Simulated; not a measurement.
## Run report: BNH4ClF, geometry relaxation

- system: BNH4ClF
- method: RHF/def2-SVP

The input holds or restrains some coordinates. It belongs to a series of runs on one base structure; here: pulled along the bonds that form and break, towards end B. Figures and captions count atoms from 1; the log counts them from 0 in places.

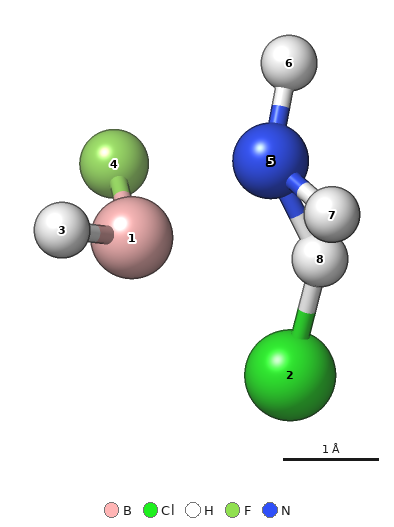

Figure 1. The input geometry (ball-and-stick view, seen at a tilt; atoms are numbered from 1 in the order of the input).

**Key numbers**

```tsv
quantity	value
outcome	converged under the restraints of the input
total energy	−17421.2228 eV
mean-field energy	−17421.2228 eV
largest force (length of the vector) at the end, held atoms and coordinates included	2.355 eV/Å
hardware	1 thread of Arm Neoverse V1, 24 GiB of memory available, shared host
wall time	21 s
peak memory	0.14 GiB
```

**Input**
```yaml
crystal:
  periodic: [false, false, false]
  atoms:
    - { symbol: B, position_ang: [0.0, 0.0, 0.0] }
    - { symbol: Cl, position_ang: [0.0, 0.0, 2.21] }
    - { symbol: H, position_ang: [1.0305, 0.0, -0.595] }
    - { symbol: F, position_ang: [-1.1431, 0.0, -0.66] }
    - { symbol: "N", position_ang: [0.0773, -1.7539, 0.5833] }
    - { symbol: H, position_ang: [-0.441, -2.5119, 0.0539] }
    - { symbol: H, position_ang: [0.64, -2.0009, 1.4471] }
    - { symbol: H, position_ang: [0.0556, -1.2621, 1.6502] }
basis:
  gaussian: { orbitals: def2-SVP }
hamiltonian:
  xc: hf
relax:
  f_tol: 0.15
  max_steps: 25
  restrain:
    - { distance: [0, 4], at: 1.55, k: 30.0 }
    - { distance: [7, 1], at: 1.37, k: 30.0 }
    - { distance: [0, 1], at: 3.06, k: 30.0 }
    - { distance: [7, 4], at: 2.26, k: 30.0 }
```

Launch command:
```bash
dft run input.yaml --threads 1 --pin off --max-ram 2048MiB --backend cpu --events-out ev --progress --plain --runs-dir out
```

**What the program printed**
```
The last accepted step is kept in [file] (removed where the run ends without a failure and the disk answers)
Engine: dft, aarch64-unknown-linux-gnu
Functional definition: HF
  exchange = exact_x
  correlation = 0
861 factors; integrals over basis functions are off by at most 3.7e-4 eV
mean field evaluation 1: about -17412.6002 eV, gradient 3.5e1 eV
mean field evaluation 2: about -17412.7295 eV, gradient 3.5e1 eV
mean field evaluation 4: about -17415.5762 eV, gradient 2.8e0 eV
mean field evaluation 8: about -17415.6176 eV, gradient 1.9e-1 eV
mean field -17415.61779670 eV, -640.0121492991 hartree, gradient 6.6e-5 eV, S^2 0.000000; 0 other end points of the search recorded, 0 dependent functions left out
the calculation of the forces begins
reference -17415.61779670 eV, -640.0121492991 hartree; 21, 21 occupied and 59, 59 virtual orbitals, 861 factors
relax step   1: F+E_penalty+E_count = -17415.61779670 eV  Δ(F+E_penalty+E_count) = +0.000e0 eV  max|allowed force component| = 6.175e0 eV/Å  E_restraint = 29.84782525 eV  max|allowed force component, restraints' pulls added| = 3.445e1 eV/Å  Δτ_max = 0.0000 Å  (37 SCF iters, accepted)
  distance B 0 - N 4 = 1.8500 Å
  distance H 7 - Cl 1 = 1.3818 Å
  distance B 0 - Cl 1 = 2.2100 Å
  distance H 7 - N 4 = 1.1750 Å
these checks for a lower state are left out or cut short: starts, cluster_reference, orbital_swaps, neighbouring_geometries, increment
861 factors; integrals over basis functions are off by at most 8.5e-4 eV
mean field evaluation 16: about -17417.2598 eV, gradient 9.3e-1 eV
mean field -17417.26168996 eV, -640.0725612622 hartree, gradient 6.0e-6 eV, S^2 0.000000; 0 other end points of the search recorded, 0 dependent functions left out
[... from here on the field's lines of each further geometry are left out, up to the last ...]
relax step   2: F+E_penalty+E_count = -17417.26168996 eV  Δ(F+E_penalty+E_count) = -1.644e0 eV  max|allowed force component| = 6.716e0 eV/Å  E_restraint = 14.45267734 eV  max|allowed force component, restraints' pulls added| = 2.257e1 eV/Å  Δτ_max = 0.1975 Å  (43 SCF iters, accepted)
relax step   3: F+E_penalty+E_count = -17418.68358683 eV  Δ(F+E_penalty+E_count) = -1.422e0 eV  max|allowed force component| = 6.023e0 eV/Å  E_restraint = 4.62768099 eV  max|allowed force component, restraints' pulls added| = 1.372e1 eV/Å  Δτ_max = 0.1948 Å  (36 SCF iters, accepted)
relax step   4: F+E_penalty+E_count = -17420.01037226 eV  Δ(F+E_penalty+E_count) = -1.327e0 eV  max|allowed force component| = 3.453e0 eV/Å  E_restraint = 0.64390619 eV  max|allowed force component, restraints' pulls added| = 4.792e0 eV/Å  Δτ_max = 0.1949 Å  (36 SCF iters, accepted)
relax step   5: F+E_penalty+E_count = -17420.67073267 eV  Δ(F+E_penalty+E_count) = -6.604e-1 eV  max|allowed force component| = 2.420e0 eV/Å  E_restraint = 0.09763408 eV  max|allowed force component, restraints' pulls added| = 8.203e-1 eV/Å  Δτ_max = 0.1942 Å  (36 SCF iters, accepted)
relax step   6: F+E_penalty+E_count = -17420.90458905 eV  Δ(F+E_penalty+E_count) = -2.339e-1 eV  max|allowed force component| = 1.884e0 eV/Å  E_restraint = 0.10826210 eV  max|allowed force component, restraints' pulls added| = 1.326e0 eV/Å  Δτ_max = 0.1948 Å  (35 SCF iters, accepted)
relax step   7: F+E_penalty+E_count = -17421.08281074 eV  Δ(F+E_penalty+E_count) = -1.782e-1 eV  max|allowed force component| = 2.180e0 eV/Å  E_restraint = 0.13240670 eV  max|allowed force component, restraints' pulls added| = 1.251e0 eV/Å  Δτ_max = 0.1948 Å  (35 SCF iters, accepted)
relax step   8: F+E_penalty+E_count = -17421.16598122 eV  Δ(F+E_penalty+E_count) = -8.317e-2 eV  max|allowed force component| = 2.096e0 eV/Å  E_restraint = 0.13886885 eV  max|allowed force component, restraints' pulls added| = 9.437e-1 eV/Å  Δτ_max = 0.1932 Å  (35 SCF iters, accepted)
relax step   9: F+E_penalty+E_count = -17421.21121531 eV  Δ(F+E_penalty+E_count) = -4.523e-2 eV  max|allowed force component| = 2.392e0 eV/Å  E_restraint = 0.14216738 eV  max|allowed force component, restraints' pulls added| = 3.676e-1 eV/Å  Δτ_max = 0.1306 Å  (35 SCF iters, accepted)
relax step  10: F+E_penalty+E_count = -17421.23033374 eV  Δ(F+E_penalty+E_count) = -1.912e-2 eV  max|allowed force component| = 2.336e0 eV/Å  E_restraint = 0.14519724 eV  max|allowed force component, restraints' pulls added| = 3.641e-1 eV/Å  Δτ_max = 0.0743 Å  (35 SCF iters, accepted)
the calculation of the forces begins
reference -17421.22275751 eV, -640.2181278097 hartree; 21, 21 occupied and 59, 59 virtual orbitals, 861 factors
relax step  11: F+E_penalty+E_count = -17421.22275751 eV  Δ(F+E_penalty+E_count) = +7.576e-3 eV  max|allowed force component| = 2.232e0 eV/Å  E_restraint = 0.12944636 eV  max|allowed force component, restraints' pulls added| = 1.099e-1 eV/Å  Δτ_max = 0.1050 Å  (34 SCF iters, accepted)
```

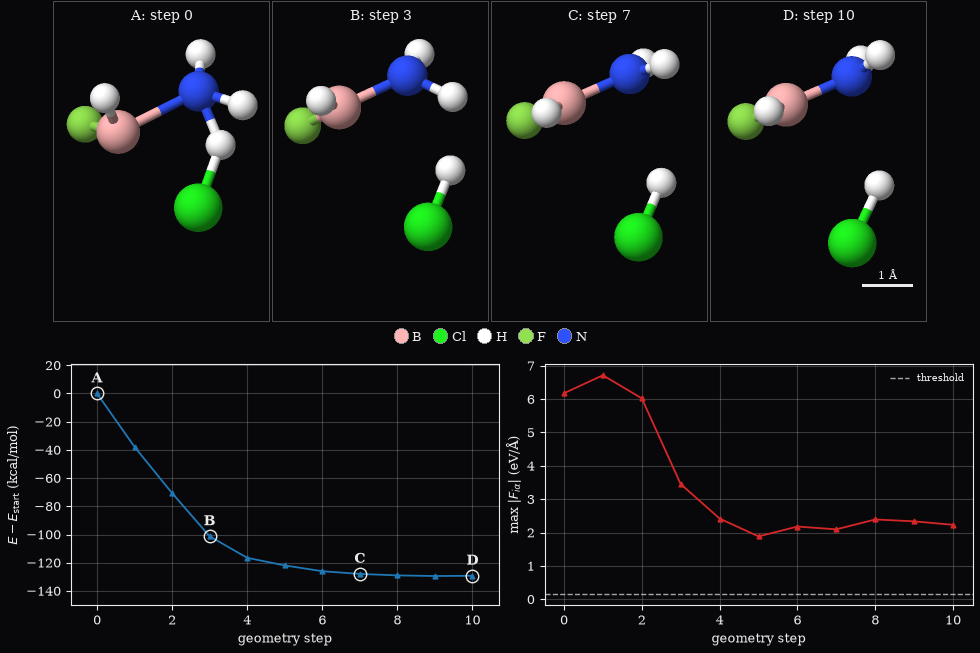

Figure 2. Frames of the restrained relaxation (ball-and-stick view, seen at a tilt) above the curves, on which the letters mark them (the first geometry is step 0 here and step 1 in the log).

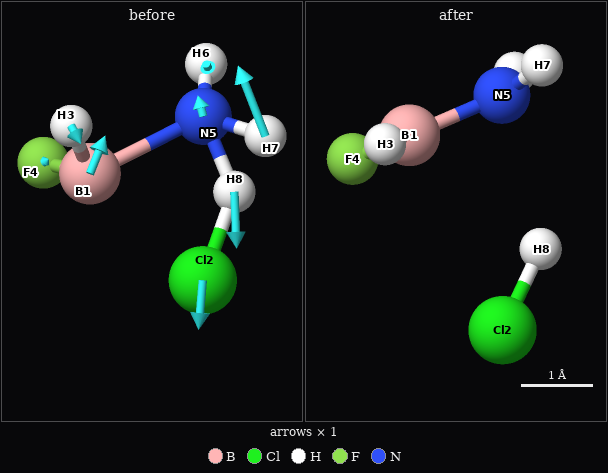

Figure 3. Before (left) and after (right) the restrained relaxation, at one scale (ball-and-stick view, seen at a tilt). The teal arrows give the displacements, at true length. After 10 geometry steps the energy has fallen by 129.3 kcal/mol. Largest force component: 6.2 eV/Å at the start, 2.2 eV/Å at the end. H7 moves most after the best rigid fit: 1.09 Å. Largest moves by element: H 1.09 Å, Cl 0.71 Å, B 0.59 Å, N 0.31 Å, F 0.11 Å. Among the contacts that change: N5–H8 1.175 → 2.259 Å, B1–N5 1.850 → 1.472 Å, Cl2–H8 1.382 → 1.322 Å, N5–H6 1.060 → 1.002 Å. Bonds break: N5–H8 (1.17 → 2.26 Å). Among the angles that change: H3–B1–N5 97.0° → 121.5°, F4–B1–N5 101.2° → 118.0°, H6–N5–H7 120.0° → 114.5°. (Atoms are counted from 1 in the order of the input.)

```
  distance B 0 - N 4 = 1.4717 Å
  distance H 7 - Cl 1 = 1.3221 Å
  distance B 0 - Cl 1 = 3.0744 Å
  distance H 7 - N 4 = 2.2590 Å
861 factors; integrals over basis functions are off by at most 5.8e-4 eV
mean field -17421.22275751 eV, -640.2181278097 hartree, gradient 2.7e-5 eV, S^2 0.000000; 1 other end points of the search recorded, 0 dependent functions left out
the calculation of the forces begins
reference -17421.22275751 eV, -640.2181278097 hartree; 21, 21 occupied and 59, 59 virtual orbitals, 861 factors
Total energy: -17421.22275751 eV, -640.2181278097 hartree
Atom 0 at     0.082063    -0.520303    -0.209987 Å, force     0.078061    -2.231732     0.404485 eV/Å
Atom 1 at    -0.197127     0.457818     2.691233 Å, force     0.021810    -1.234727    -0.174085 eV/Å
Atom 2 at     1.064841     0.145457    -0.297850 Å, force     0.034946     0.024449     0.017051 eV/Å
Atom 3 at    -1.084317    -0.045923    -0.599956 Å, force     0.023030    -0.031281    -0.007158 eV/Å
Atom 4 at     0.131172    -1.902325     0.293643 Å, force    -0.129781     2.207000    -0.811383 eV/Å
Atom 5 at    -0.642122    -2.520546     0.140139 Å, force     0.031119     0.002799     0.078034 eV/Å
Atom 6 at     1.006864    -2.360724     0.436040 Å, force     0.014800    -0.055370    -0.036117 eV/Å
Atom 7 at    -0.142073    -0.782254     2.236239 Å, force    -0.073984     1.318862     0.529173 eV/Å
Dipole moment:     0.241893    -0.651611    -0.104332 e Å
```

**Trajectory as extended XYZ (Å, eV, eV/Å), 11 frames, from step=1 to step=11**
```
8
Properties=species:S:1:pos:R:3:forces:R:3 step=1 energy=-17415.61780
B     0.0000    0.0000    0.0000    0.2734  -5.9613   0.2272
Cl    0.0000    0.0000    2.2100   -0.0314   6.1755   2.2140
H     1.0305    0.0000   -0.5950    0.2449   1.8939   0.5405
F    -1.1431    0.0000   -0.6600    0.0540   1.3580   0.9517
N     0.0773   -1.7539    0.5833    0.4035  -1.3783  -2.0606
H    -0.4410   -2.5119    0.0539    1.1960   1.2046   1.9809
H     0.6400   -2.0009    1.4471    1.6399  -3.0811  -3.4874
H     0.0556   -1.2621    1.6502   -3.7803  -0.2112  -0.3663
8
Properties=species:S:1:pos:R:3:forces:R:3 step=2 energy=-17417.26169
B     0.0117   -0.1212   -0.1134   -0.5757  -6.7158   0.0449
Cl    0.0009    0.0581    2.3988    0.0754   1.0795   0.6417
H     1.0459    0.0217   -0.6072    0.8437   2.0243   0.1281
F    -1.1605    0.0149   -0.6691    0.1689   1.2244   0.5436
N     0.1035   -1.7720    0.4502    1.5682   1.8217   2.0905
H    -0.4413   -2.5191    0.0496    0.0072   0.0946   0.4730
H     0.6408   -2.0190    1.3873   -0.2985  -1.1893  -4.3948
H     0.0183   -1.1923    1.7933   -1.7891   1.6606   0.4731
8
Properties=species:S:1:pos:R:3:forces:R:3 step=3 energy=-17418.68359
B     0.0141   -0.2598   -0.2267    0.1219  -6.0226   0.3311
Cl    0.0014    0.0879    2.5349   -0.0121  -0.3026   0.3919
H     1.0590    0.0491   -0.6079    0.6027   1.9029   0.0719
F    -1.1675    0.0305   -0.6686   -0.1160   0.8578   0.0230
N     0.1516   -1.7767    0.3203    1.5226   1.4490   3.0728
H    -0.4518   -2.5245    0.0424   -0.4463   0.1548   0.0787
H     0.6225   -2.0175    1.3242   -0.8336  -0.0373  -4.9971
H    -0.0101   -1.1178    1.9711   -0.8392   1.9979   1.0276
8
Properties=species:S:1:pos:R:3:forces:R:3 step=4 energy=-17420.01037
B     0.0256   -0.3963   -0.3132    0.8459  -3.2739   0.4336
Cl    0.0003    0.1372    2.6348   -0.0247  -0.2865   0.3308
H     1.0679    0.0924   -0.5957   -0.2397   1.0975   0.1682
F    -1.1616    0.0359   -0.6616    0.2723   0.0260  -0.0839
N     0.2049   -1.8053    0.2261    0.0508   0.5906   1.9487
H    -0.4725   -2.5240    0.0454   -0.3703   0.3336  -0.0480
H     0.6036   -2.0078    1.2004   -0.1206   0.3463  -3.4532
H    -0.0489   -1.0610    2.1534   -0.4137   1.1665   0.7037
8
Properties=species:S:1:pos:R:3:forces:R:3 step=5 energy=-17420.67073
B     0.0649   -0.4651   -0.3270    0.3014  -2.4196   0.4712
Cl    0.0069    0.2198    2.6735   -0.1520  -1.3002  -0.0891
H     1.0418    0.1584   -0.5490    0.1710   0.5002   0.2254
F    -1.1176    0.0016   -0.6650    0.0273  -0.1960  -0.1973
N     0.2021   -1.8550    0.1898   -0.9579   1.5981  -0.7139
H    -0.5439   -2.5170    0.0703   -0.1472   0.2916   0.0684
H     0.6968   -2.0442    1.0339    0.8203  -0.1795  -0.4541
H    -0.1318   -1.0274    2.2631   -0.0629   1.7055   0.6893
8
Properties=species:S:1:pos:R:3:forces:R:3 step=6 energy=-17420.90459
B     0.0614   -0.4818   -0.3148    1.0719  -1.7699   0.3651
Cl    0.0172    0.2447    2.6700   -0.2664  -1.2786  -0.0677
H     1.0644    0.2176   -0.4766   -0.8416  -0.4903   0.3362
F    -1.1163   -0.0305   -0.6968    0.0618  -0.1539  -0.1608
N     0.1636   -1.8689    0.1964    0.2649   1.8838   0.1549
H    -0.6122   -2.5010    0.1354   -0.0245   0.1268   0.1162
H     0.8391   -2.1192    0.9239   -0.3964   0.0903  -1.3260
H    -0.1979   -0.9898    2.2519    0.1302   1.5918   0.5821
8
Properties=species:S:1:pos:R:3:forces:R:3 step=7 energy=-17421.08281
B     0.0672   -0.4853   -0.2890    0.4008  -2.1798   0.1881
Cl    0.0113    0.2783    2.6928   -0.3428  -1.2436  -0.1077
H     1.0411    0.2086   -0.4103   -0.2028  -0.1457   0.2326
F    -1.0979   -0.0476   -0.7284   -0.0064  -0.0813   0.0014
N     0.1448   -1.8668    0.2134    0.8054   1.7802   0.2319
H    -0.6437   -2.4869    0.1890    0.1408   0.0796   0.0489
H     0.9449   -2.1914    0.7772   -1.0643   0.2978  -1.1540
H    -0.2485   -0.9377    2.2448    0.2693   1.4928   0.5587
8
Properties=species:S:1:pos:R:3:forces:R:3 step=8 energy=-17421.16598
B     0.0833   -0.5073   -0.2790   -0.0630  -2.0964   0.7681
Cl   -0.0499    0.3507    2.6771   -0.2987  -1.1977  -0.1226
H     1.0439    0.1962   -0.3314    0.0558  -0.1212  -0.0918
F    -1.0954   -0.0329   -0.6473    0.1397  -0.1811  -0.1133
N     0.1462   -1.8877    0.2242    0.7497   1.8053  -0.2854
H    -0.6471   -2.4999    0.2231    0.1013   0.0355  -0.0508
H     1.0028   -2.2843    0.6180   -0.9437   0.3659  -0.6546
H    -0.2646   -0.8636    2.2048    0.2590   1.3898   0.5504
8
Properties=species:S:1:pos:R:3:forces:R:3 step=9 energy=-17421.21121
B     0.0983   -0.5103   -0.2334    0.1405  -2.3922   0.4298
Cl   -0.1498    0.4004    2.6937   -0.1586  -1.1224  -0.2145
H     1.0745    0.1616   -0.3546    0.0341  -0.0392   0.0184
F    -1.0865   -0.0292   -0.5417   -0.1244   0.0737  -0.1324
N     0.1585   -1.9037    0.2287    0.1599   2.1345  -0.4544
H    -0.6432   -2.5035    0.2333    0.0422   0.0385  -0.0496
H     1.0188   -2.3430    0.5024   -0.2272   0.0735  -0.2210
H    -0.2513   -0.8010    2.1611    0.1335   1.2337   0.6236
8
Properties=species:S:1:pos:R:3:forces:R:3 step=10 energy=-17421.23033
B     0.1059   -0.5139   -0.2364    0.0391  -2.2224   0.6298
Cl   -0.2049    0.4172    2.6776   -0.0796  -1.0551  -0.0728
H     1.0917    0.1331   -0.3986    0.0510   0.0131  -0.0056
F    -1.0788   -0.0150   -0.5263    0.0048  -0.0286  -0.1222
N     0.1592   -1.8887    0.2806   -0.3254   2.3361  -0.8637
H    -0.6374   -2.4904    0.2238   -0.0196  -0.0447   0.0181
H     1.0236   -2.3514    0.4367    0.2656  -0.1948  -0.0319
H    -0.2400   -0.8196    2.2321    0.0640   1.1964   0.4483
8
Properties=species:S:1:pos:R:3:forces:R:3 step=11 energy=-17421.22276
B     0.0821   -0.5203   -0.2100    0.0781  -2.2317   0.4045
Cl   -0.1971    0.4578    2.6912    0.0218  -1.2347  -0.1741
H     1.0648    0.1455   -0.2979    0.0349   0.0244   0.0171
F    -1.0843   -0.0459   -0.6000    0.0230  -0.0313  -0.0072
N     0.1312   -1.9023    0.2936   -0.1298   2.2070  -0.8114
H    -0.6421   -2.5205    0.1401    0.0311   0.0028   0.0780
H     1.0069   -2.3607    0.4360    0.0148  -0.0554  -0.0361
H    -0.1421   -0.7823    2.2362   -0.0740   1.3189   0.5292
```
